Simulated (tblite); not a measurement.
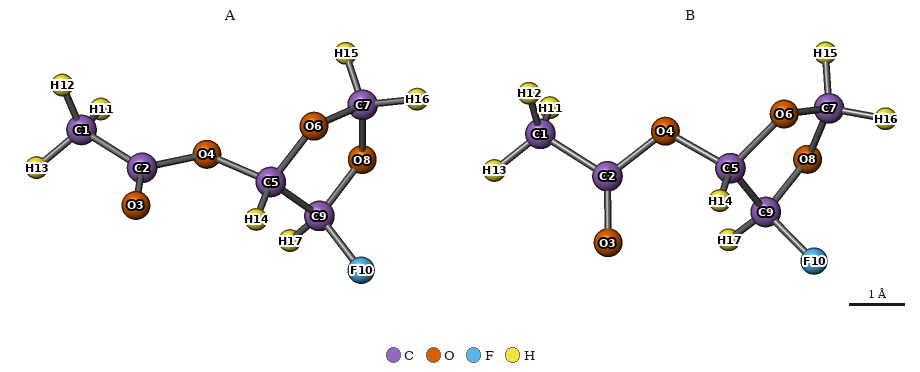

Two geometries of C5H7FO4, drawn at one scale. One is the start of a relaxation, the other its converged end. The picture is a ball-and-stick view, seen face on.

Level of theory: GFN2-xTB geometry optimisation, gas phase in tblite. 

> Which one is relaxed?

Structure A is the relaxed one. Over 114 geometry steps the energy falls by 0.284 eV. O3 moves most after the best rigid fit: 1.37 Å. Largest moves by element: O 1.37 Å, H 0.53 Å, C 0.37 Å, F 0.26 Å. Near-neighbour distances that change, for instance: O8–C9 1.429 → 1.367 Å, C5–O6 1.440 → 1.386 Å, C2–O3 1.226 → 1.196 Å, C5–C9 1.515 → 1.539 Å. Among the angles between lasting bonds that change: O4–C5–C9 113.9° → 108.7°, C7–O8–C9 103.6° → 108.7°, C2–O4–C5 113.3° → 117.9°. Groups turn about O4–C5 by about 60°, C1–C2 by about 50°.
